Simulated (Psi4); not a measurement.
Single-point calculation of C2H7Si

The run: single-point calculation of C2H7Si, multiplicity 2, SMILES C[SiH]C. Method and program: HF/def2-TZVP, UHF (Psi4 1.11).

The geometry comes from this level: PBE0-D4/def2-TZVP.

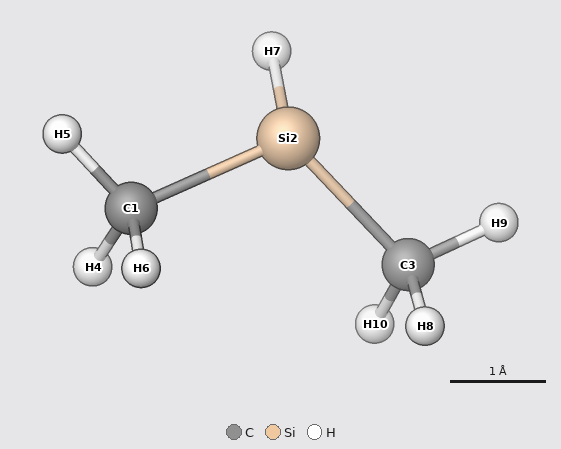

**Figure 1.** The structure (ball-and-stick view, seen at a tilt; atoms are numbered from 1 in the order of the input). Bond lengths as drawn: C–H 1.09 to 1.10 Å, C–Si 1.88 Å and H–Si 1.49 Å.

### Key numbers

| quantity | value |
| --- | --- |
| outcome | converged |
| total energy | −368.758040 hartree |
| basis functions | 141 |
| ⟨S²⟩ | 0.754 |
| dipole moment | 0.79 D |
| hardware | 1 thread of Intel Xeon @ 2.50GHz (Skylake/Cascade Lake), 16 GiB of memory available, shared host |
| wall time | 5.1 s |
| peak memory | 0.27 GiB |

### Input file (c2h7si.dat)
```
memory 1600 mb

molecule {
  0 2
  C     -1.065300     0.729000    -0.876200
  Si     0.579500     0.676400     0.026300
  C      0.745000    -0.863300     1.086800
  H     -1.173700    -0.143700    -1.529000
  H     -1.145400     1.625300    -1.494500
  H     -1.899100     0.727900    -0.170400
  H      1.707100     0.752000    -0.952200
  H     -0.043500    -0.905000     1.841800
  H      1.708100    -0.884600     1.600600
  H      0.670300    -1.765000     0.469600
  units angstrom
  symmetry c1
}

set globals {
  basis     def2-TZVP
  reference uhf
  scf_type  df
  guess     sad
}

result, w = energy("scf", return_wfn=True)
```

Run as:
```bash
psi4 -i c2h7si.dat -o c2h7si.out -n 1
```

### What the program printed
```
Psi4 1.11 release

   => Loading Basis Set <=

    Name: DEF2-TZVP
    Role: ORBITAL
    Keyword: BASIS

         ---------------------------------------------------------
                                   SCF
                              UHF Reference
                        1 Threads,   1525 MiB Core
         ---------------------------------------------------------

  ==> Geometry <==

    Molecular point group: c1
    Full point group: C1

    Geometry (in Angstrom), charge = 0, multiplicity = 2:

       Center              X                  Y                   Z               Mass
    ------------   -----------------  -----------------  -----------------  -----------------
         C           -1.271823779471     0.445859728197    -0.927478571302    12.000000000000
         SI           0.372976220529     0.393259728197    -0.024978571302    27.976926534650
         C            0.538476220529    -1.146440271803     1.035521428698    12.000000000000
         H           -1.380223779471    -0.426840271803    -1.580278571302     1.007825032230
         H           -1.351923779471     1.342159728197    -1.545778571302     1.007825032230
         H           -2.105623779471     0.444759728197    -0.221678571302     1.007825032230
         H            1.500576220529     0.468859728197    -1.003478571302     1.007825032230
         H           -0.250023779471    -1.188140271803     1.790521428698     1.007825032230
         H            1.501576220529    -1.167740271803     1.549321428698     1.007825032230
         H            0.463776220529    -2.048140271803     0.418321428698     1.007825032230

  Running in c1 symmetry.

  Rotational constants: A =      0.63577  B =      0.19919  C =      0.16459 [cm^-1]
  Rotational constants: A =  19059.79121  B =   5971.48363  C =   4934.15699 [MHz]
  Nuclear repulsion =  105.428084828156145

  Charge       = 0
  Multiplicity = 2
  Electrons    = 33
  Nalpha       = 17
  Nbeta        = 16

  ==> Algorithm <==

  SCF Algorithm Type is DF.
  DIIS enabled.
  MOM disabled.
  Fractional occupation disabled.
  Guess Type is SAD.
  Energy threshold   = 1.00e-06
  Density threshold  = 1.00e-06
  Integral threshold = 1.00e-12

  ==> Primary Basis <==

  Basis Set: DEF2-TZVP
    Blend: DEF2-TZVP
    Number of shells: 63
    Number of basis functions: 141
    Number of Cartesian functions: 156
    Spherical Harmonics?: true
    Max angular momentum: 3

   => Loading Basis Set <=

    Name: (DEF2-TZVP AUX)
    Role: JKFIT
    Keyword: DF_BASIS_SCF

  ==> Integral Setup <==

  DFHelper Memory: AOs need 0.064 GiB; user supplied 1.118 GiB.
  SCF_SUBTYPE=INCORE selected. In-core MEM_DF algorithm will be used.
  Using in-core AOs.

  ==> MemDFJK: Density-Fitted J/K Matrices <==

    J tasked:                   Yes
    K tasked:                   Yes
    wK tasked:                   No
    Memory [MiB]:              1144
    Algorithm:                 Core
    Schwarz Cutoff:           1E-12
    Mask sparsity (%):       1.1871
    Fitting Condition:        1E-10

   => Auxiliary Basis Set <=

  Basis Set: (DEF2-TZVP AUX)
    Blend: DEF2-UNIVERSAL-JKFIT
    Number of shells: 130
    Number of basis functions: 404
    Number of Cartesian functions: 473
    Spherical Harmonics?: true
    Max angular momentum: 4

  Minimum eigenvalue in the overlap matrix is 9.0586213435E-04.
  Reciprocal condition number of the overlap matrix is 1.2451090623E-04.
    Using symmetric orthogonalization.

  ==> Pre-Iterations <==

  SCF Guess: Superposition of Atomic Densities via on-the-fly atomic UHF (no occupation information).

   -------------------------
    Irrep   Nso     Nmo
   -------------------------
     A        141     141
   -------------------------
    Total     141     141
   -------------------------

  ==> Iterations <==

                           Total Energy        Delta E     RMS |[F,P]|

   @DF-UHF iter SAD:  -367.97017684635136   -3.67970e+02   0.00000e+00
   @DF-UHF iter   1:  -368.60397560261890   -6.33799e-01   3.56584e-03 DIIS/ADIIS
   @DF-UHF iter   2:  -368.72937807769188   -1.25402e-01   1.53786e-03 DIIS/ADIIS
   @DF-UHF iter   3:  -368.75517627400978   -2.57982e-02   3.00625e-04 DIIS/ADIIS
   @DF-UHF iter   4:  -368.75787349664000   -2.69722e-03   6.75380e-05 DIIS
   @DF-UHF iter   5:  -368.75801821311279   -1.44716e-04   2.21180e-05 DIIS
   @DF-UHF iter   6:  -368.75803767930449   -1.94662e-05   7.08632e-06 DIIS
   @DF-UHF iter   7:  -368.75804009559431   -2.41629e-06   2.14014e-06 DIIS
   @DF-UHF iter   8:  -368.75804028881953   -1.93225e-07   7.70600e-07 DIIS
  Energy and wave function converged.

  ==> Post-Iterations <==

   @Spin Contamination Metric:   3.551353728E-03
   @S^2 Expected:                7.500000000E-01
   @S^2 Observed:                7.535513537E-01
   @S   Expected:                5.000000000E-01
   @S   Observed:                5.000000000E-01

    Orbital Energies [Eh]
    ---------------------

    Alpha Occupied:

       1A    -68.762395     2A    -11.206404     3A    -11.206394
       4A     -6.113193     5A     -4.226210     6A     -4.216370
       7A     -4.216196     8A     -0.960759     9A     -0.930153
      10A     -0.660703    11A     -0.570815    12A     -0.568399
      13A     -0.549722    14A     -0.548568    15A     -0.454067
      16A     -0.444458    17A     -0.307238

    Alpha Virtual:

      18A      0.129769    19A      0.129982    20A      0.167558
      21A      0.191352    22A      0.207607    23A      0.225789
      24A      0.228363    25A      0.237947    26A      0.242401
      27A      0.294005    28A      0.308078    29A      0.318908
      30A      0.323176    31A      0.332843    32A      0.341300
      33A      0.381334    34A      0.407084    35A      0.438571
      36A      0.443801    37A      0.448388    38A      0.480340
      39A      0.521610    40A      0.559885    41A      0.577424
      42A      0.611713    43A      0.643225    44A      0.644216
      45A      0.667446    46A      0.682303    47A      0.756193
      48A      0.765353    49A      0.785626    50A      0.843912
      51A      0.921987    52A      0.948836    53A      0.993883
      54A      1.060353    55A      1.071744    56A      1.101434
      57A      1.127569    58A      1.165666    59A      1.177648
      60A      1.189947    61A      1.243048    62A      1.289683
      63A      1.294951    64A      1.331034    65A      1.371204
      66A      1.393272    67A      1.429936    68A      1.507253
      69A      1.549413    70A      1.574654    71A      1.597163
      72A      1.613122    73A      1.632381    74A      1.732027
      75A      1.755180    76A      1.806626    77A      1.807300
      78A      1.815285    79A      1.839499    80A      1.865632
      81A      1.881229    82A      1.898802    83A      1.906524
      84A      2.127733    85A      2.152784    86A      2.178236
      87A      2.184779    88A      2.283361    89A      2.283922
      90A      2.307339    91A      2.316947    92A      2.387124
      93A      2.401605    94A      2.515189    95A      2.549706
      96A      2.610789    97A      2.670512    98A      2.670884
      99A      2.683183   100A      2.689689   101A      2.723110
     102A      2.726418   103A      2.846590   104A      2.873396
     105A      2.884267   106A      2.892722   107A      2.901345
     108A      2.998956   109A      3.113363   110A      3.163462
     111A      3.194283   112A      3.432148   113A      3.440516
     114A      3.501303   115A      3.518274   116A      3.577417
     117A      3.597906   118A      3.607349   119A      3.650201
     120A      3.669958   121A      3.682892   122A      3.697043
     123A      3.758237   124A      3.872357   125A      3.885374
     126A      3.915437   127A      3.919466   128A      3.929137
     129A      3.983457   130A      4.602999   131A      4.609776
     132A      4.620658   133A      4.639183   134A      4.739899
     135A      4.755938   136A      6.692671   137A      6.914665
     138A      7.141031   139A     11.773125   140A     23.278489
     141A     23.308794

    Beta Occupied:

       1A    -68.756217     2A    -11.205755     3A    -11.205744
       4A     -6.104658     5A     -4.212430     6A     -4.212190
       7A     -4.203461     8A     -0.953385     9A     -0.926957
      10A     -0.622867    11A     -0.567098    12A     -0.557742
      13A     -0.547305    14A     -0.543253    15A     -0.445671
      16A     -0.436987

    Beta Virtual:

      17A      0.072891    18A      0.135692    19A      0.139483
      20A      0.181631    21A      0.196964    22A      0.223919
      23A      0.229980    24A      0.234439    25A      0.243295
      26A      0.253400    27A      0.300724    28A      0.321159
      29A      0.325845    30A      0.345865    31A      0.356793
      32A      0.362401    33A      0.386107    34A      0.420364
      35A      0.445707    36A      0.448337    37A      0.483749
      38A      0.504074    39A      0.530503    40A      0.574672
      41A      0.580027    42A      0.630676    43A      0.645255
      44A      0.651117    45A      0.673005    46A      0.691645
      47A      0.761660    48A      0.774342    49A      0.794825
      50A      0.848162    51A      0.927256    52A      0.955845
      53A      1.010509    54A      1.067249    55A      1.081293
      56A      1.108643    57A      1.133737    58A      1.173594
      59A      1.182090    60A      1.191745    61A      1.261853
      62A      1.304059    63A      1.308723    64A      1.354677
      65A      1.385756    66A      1.409458    67A      1.457087
      68A      1.513172    69A      1.566361    70A      1.585261
      71A      1.609844    72A      1.634376    73A      1.640479
      74A      1.734755    75A      1.755815    76A      1.808237
      77A      1.808535    78A      1.825278    79A      1.841372
      80A      1.869022    81A      1.882794    82A      1.901575
      83A      1.912750    84A      2.131693    85A      2.154925
      86A      2.181728    87A      2.191035    88A      2.285342
      89A      2.288196    90A      2.308576    91A      2.318133
      92A      2.389065    93A      2.403562    94A      2.517243
      95A      2.552749    96A      2.614230    97A      2.671781
      98A      2.672303    99A      2.684201   100A      2.692957
     101A      2.726010   102A      2.729800   103A      2.848489
     104A      2.874530   105A      2.885606   106A      2.893716
     107A      2.902720   108A      3.001612   109A      3.116113
     110A      3.164604   111A      3.195731   112A      3.433209
     113A      3.441450   114A      3.502537   115A      3.519433
     116A      3.578992   117A      3.599126   118A      3.608361
     119A      3.651246   120A      3.670567   121A      3.684641
     122A      3.698465   123A      3.759205   124A      3.873329
     125A      3.886421   126A      3.916360   127A      3.920549
     128A      3.930015   129A      3.984368   130A      4.604344
     131A      4.610861   132A      4.621167   133A      4.639587
     134A      4.740544   135A      4.756536   136A      6.711364
     137A      6.920419   138A      7.144709   139A     11.782536
     140A     23.279056   141A     23.309359

    Final Occupation by Irrep:
              A
    DOCC [    16 ]
    SOCC [     1 ]
    NA   [    17 ]
    NB   [    16 ]

  @DF-UHF Final Energy:  -368.75804028881953

   => Energetics <=

    Nuclear Repulsion Energy =            105.4280848281561447
    One-Electron Energy =                -716.9284169023759432
    Two-Electron Energy =                 242.7422917854003117
    Total Energy =                       -368.7580402888195295

  UHF NO Occupations:
  HONO-2 :   15  A 1.9998550
  HONO-1 :   16  A 1.9986233
  HONO-0 :   17  A 1.0000000
  LUNO+0 :   18  A 0.0013767
  LUNO+1 :   19  A 0.0001450
  LUNO+2 :   20  A 0.0001409
  LUNO+3 :   21  A 0.0000671

Computation Completed

Properties will be evaluated at   0.000000,   0.000000,   0.000000 [a0]

Properties computed using the SCF density matrix

 Multipole Moments:

 ------------------------------------------------------------------------------------
     Multipole            Electronic (a.u.)      Nuclear  (a.u.)        Total (a.u.)
 ------------------------------------------------------------------------------------

 L = 1.  Multiply by 2.5417464519 to convert [e a0] to [Debye]
 Dipole X            :          1.2894361           -1.5123189           -0.2228829
 Dipole Y            :          2.1898401           -2.4054871           -0.2156470
 Dipole Z            :          0.5870809           -0.5565108            0.0305700
 Magnitude           :                                                    0.3116327

 ------------------------------------------------------------------------------------

	total time  =          3 seconds =       0.05 minutes

    Psi4 run time: 0:00:03.50
```
